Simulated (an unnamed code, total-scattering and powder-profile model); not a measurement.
# A powder scan of MgNiAg

Simulated profile: kinematic lines, pseudo-Voigt shape with a Gaussian part from the instrument and a Lorentzian part 0.9λ/(D cos θ) + 4ε tan θ from the sample; no absorption or asymmetry.

Set-up: neutrons of λ = 2.41 Å; 5° to 120° in steps of 0.05°; instrument width H² = U tan²θ + V tan θ + W with U = 0.0865, V = -0.0629, W = 0.112 deg²; strongest peak 30000 counts, Poisson noise, background 0.5 % of it at low angle. The phase is pure MgNiAg. A made-up structure: cell and coordinates come from a PBE relaxation of a made-up starting structure. Peaks picked from the smoothed scan:

| 2θ (°) | height | FWHM (°) |
| --- | --- | --- |
| 21.244 | 20.5 | 0.348 |
| 43.261 | 1.6 | 0.382 |
| 57.494 | 5.5 | 0.392 |
| 62.002 | 100.0 | 0.406 |
| 67.151 | 26.1 | 0.412 |
| 74.602 | 71.9 | 0.440 |
| 94.254 | 6.6 | 0.542 |
| 112.825 | 29.7 | 0.666 |
| 117.110 | 3.9 | 0.704 |

Picked widths are read at half the prominence, so those of peaks with close neighbours or at the end of the range are artefacts.

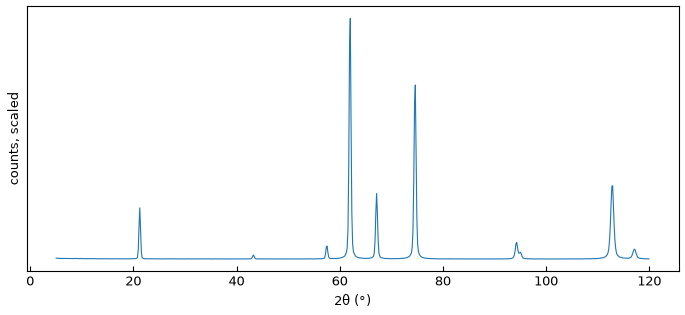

Q: What cell do the peaks give, and how far can it be trusted?

On hexagonal axes (1/d² = 4(h² + hk + k²)/(3a²) + l²/c²) the peaks free of neighbours at other d are 21.244° = 001, 57.494° = 100, 62.002° = 101, 67.151° = 003, 74.602° = 012, 112.825° = 110, 117.110° = 111. Least squares on the picked positions gives a = 2.8931 Å, c = 6.5367 Å, r.m.s. 0.0032° in 2θ. The other picked peaks are weak, overlap or lie at the end of the range, and are left out of the fit.

The simulation used a = 2.8931 Å, c = 6.5367 Å in P3m1, with microstrain 0.001; 10 lines above 0.2 % of the strongest lie in the range and 9 maxima were picked. The fitted edges miss the true ones by up to 0.0001 Å.

In the true structure no condition holds for general hkl: the lattice is primitive. The space group sets no further condition on zones or rows. Absences alone leave P3, P-3, P312, P321, P3m1, P31m, P-31m, P-3m1, P6, P-6, P6/m, P622, P6mm, P-6m2, P-62m and P6/mmm; intensities must choose among them.

Cost of the run (unnamed code, cell relaxation, PBE, spin-polarised, MgNiAg, 3 atoms, k-mesh 10×10×4, cutoff 420 eV): 32 s of wall time on 4 threads of Arm Neoverse V1, shared host.

[A formula made up here can match a known compound.]
